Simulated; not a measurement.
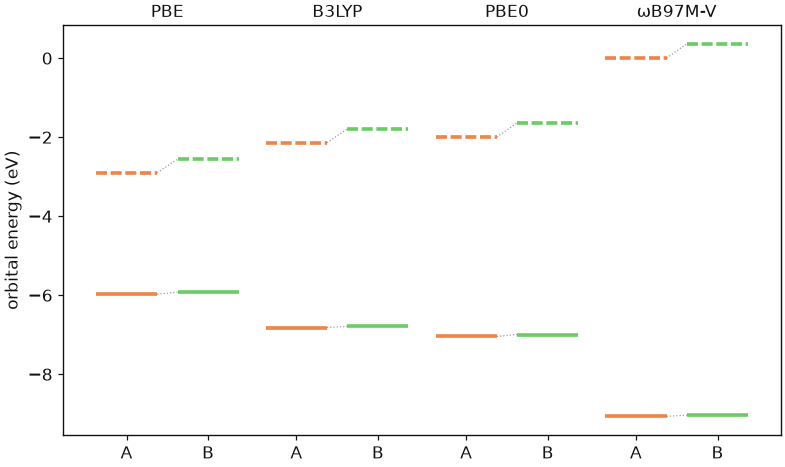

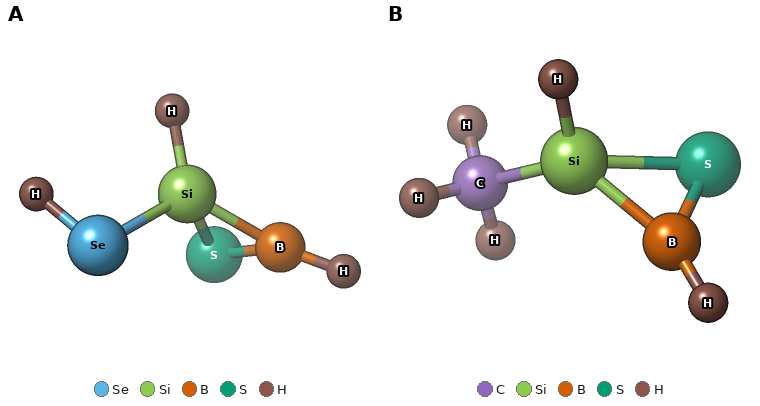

One change: A, BSiH₃SeS (SMILES [SeH][Si@H]1BS1), becomes B, CH₅BSSi (SMILES C[Si@H]1BS1). SeH on Si is replaced by CH₃. HOMO (solid) and LUMO (dashed) computed in def2-TZVPP at PBE0-D4/def2-TZVP geometries, both minima by their frequencies, gas phase. Empty levels above zero depend strongly on the basis.

> What does the change do to HOMO and LUMO?

PBE: the HOMO rises by 0.05 eV, the LUMO rises by 0.34 eV, and the separation goes from 3.07 to 3.37 eV. B3LYP: the HOMO rises by 0.03 eV, the LUMO rises by 0.35 eV, and the separation goes from 4.67 to 5.00 eV. PBE0: the HOMO rises by 0.05 eV, the LUMO rises by 0.36 eV, and the separation goes from 5.04 to 5.36 eV. ωB97M-V: the HOMO rises by 0.03 eV, the LUMO rises by 0.36 eV, and the separation goes from 9.07 to 9.40 eV.

> Do the functionals agree on the effect?

They agree on the direction for both levels; the HOMO shift lies between 0.03 and 0.05 eV and the LUMO shift between 0.34 and 0.36 eV, while the separations themselves differ by up to 6.0 eV between functionals.
